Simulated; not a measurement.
GeSiH5Cl2F: several calculations on one system

Part 1: Relaxation

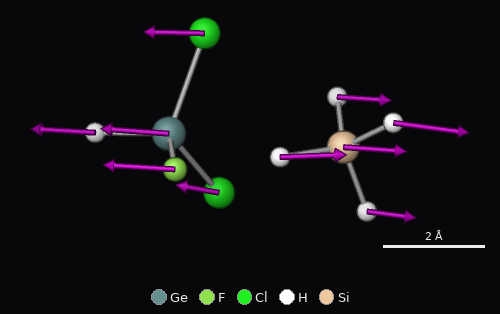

A relaxation of GeSiH5Cl2F. The starting structure is drawn; purple arrows show the displacements, 2 times their true length. The two geometries are superimposed by the best rigid fit.

A ball-and-stick model, seen at a tilt.

The run was meant to prepare an end point of a later path (reaction) calculation, from a guessed geometry; whether the relaxed structure still is that end point isn't judged here.

The calculation used an electronic-structure code, RHF/def2-SVP. (no spin polarisation; force threshold 0.03 eV/Å; at most 50 steps)

Q: What happened in the run?

A: The largest move after the best rigid fit is that of an H atom, 0.77 Å. Largest moves by element: H 0.77 Å, F 0.74 Å, Ge 0.70 Å, Si 0.65 Å, Cl 0.62 Å. Near-neighbour distances that change, for instance: Ge–Si 3.544 → 4.900 Å, H–Si 1.462 → 1.481 Å, F–Ge 1.694 → 1.706 Å, Cl–Ge 2.131 → 2.126 Å. Among the angles between lasting bonds that change: F–Ge–Cl 110.7° → 106.8°, H–Ge–Cl 108.1° → 111.8°, Cl–Ge–Cl 113.4° → 109.8°. The energy falls by 0.465 eV in 9 geometry steps. Largest force component: 0.83 eV/Å at the start, 0.023 eV/Å at the end.

Limits of the set-up: Hartree-Fock leaves out electron correlation.

Part 2: Relaxation

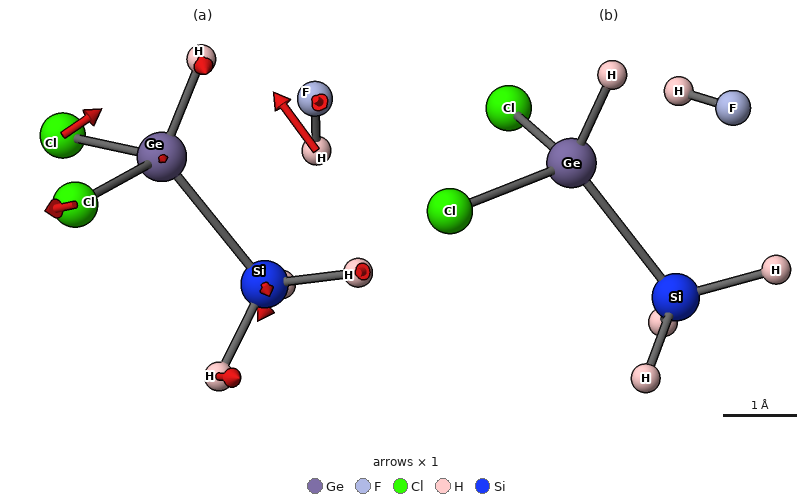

The structure of GeSiH₅Cl₂F before (left) and after (right) a relaxation, at one scale. The red arrows give the displacements, at their true length.

Style: ball-and-stick. Shown from a free direction.

The run was meant to prepare an end point of a later path (reaction) calculation, from a guessed geometry; whether the relaxed structure still is that end point isn't judged here.

These are results of an electronic-structure code, RHF/def2-SVP, not measurements. Settings: no spin polarisation; force threshold 0.03 eV/Å; at most 50 steps.

> Describe what moved and what it gained.

After 28 accepted moves (35 points after the start) the energy has fallen by 5.60 kcal/mol. The largest force component goes from 0.81 to 0.011 eV/Å. The line search rejected the trial steps at points 5, 9, 13, 16, 20, 28, 31 of the run, counted from 0. The forces were under the threshold at step 30 (counted from 0), but the run went on from there. The atom that moves furthest after the best rigid fit is an H atom (1.04 Å). Largest moves by element: H 1.04 Å, Cl 0.69 Å, F 0.36 Å, Si 0.23 Å, Ge 0.12 Å. Near-neighbour distances that change, for instance: Ge–Si 2.337 → 2.412 Å, Cl–Ge 2.174 → 2.199 Å, Cl–Ge 2.179 → 2.169 Å, H–Si 1.484 → 1.476 Å. Bond angles that change, for instance: Cl–Ge–Si 106.9° → 110.1°, Cl–Ge–H 107.9° → 105.3°, H–Si–H 109.1° → 111.7°. Among other motions, groups turn about Ge–Si by about 40°.

Limits of the set-up: Hartree-Fock leaves out electron correlation.

Part 3: Path

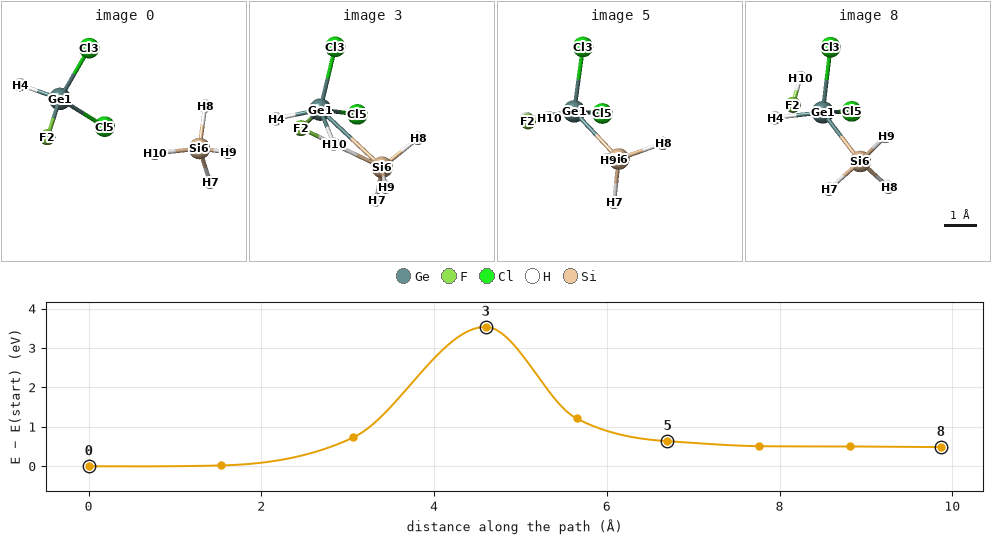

A search for the minimum-energy path of GeSiH₅Cl₂F, made up at the start of GeHCl$_{2}$F and SiH4 by the nudged elastic band. Images are numbered from 0 (start) to 8 (end). The picture is a ball-and-stick view, seen from a free direction.

All numbers below come from an electronic-structure code, RHF/def2-SVP. Set-up: 7 movable images; climbing image; force threshold 0.03 eV/Å; iteration limit 60; starting path through a guess of the saddle point.

Q: What happens along the path, and what is the barrier?

A: The highest point, image 3, lies 3.54 eV above the start and 3.05 eV above the end; the end is at +0.49 eV relative to the start. Breaking: Ge1–F2 (1.71 → 2.02 at the top → 3.19 Å), Si6–H10 (1.48 → 1.78 at the top → 3.54 Å). Forming: F2–H10 (3.51 → 1.23 at the top → 0.91 Å), Ge1–Si6 (4.90 → 2.77 at the top → 2.41 Å). The band converged in 31 iterations. The largest component of the band force went from 59 to 0.026 eV/Å. The climbing image converged on the top of the path. Its vibrational analysis gives one imaginary mode (1779i cm⁻¹), as a transition state must have.

Limits of the set-up: the start holds two separate molecules, 3.5 Å apart at their closest, whose relative position is a soft coordinate and is computed without a dispersion correction; Hartree-Fock leaves out electron correlation.

The run took 9.5 min on 2 threads of Arm Neoverse V1, on a shared host, peak memory 0.36 GiB.
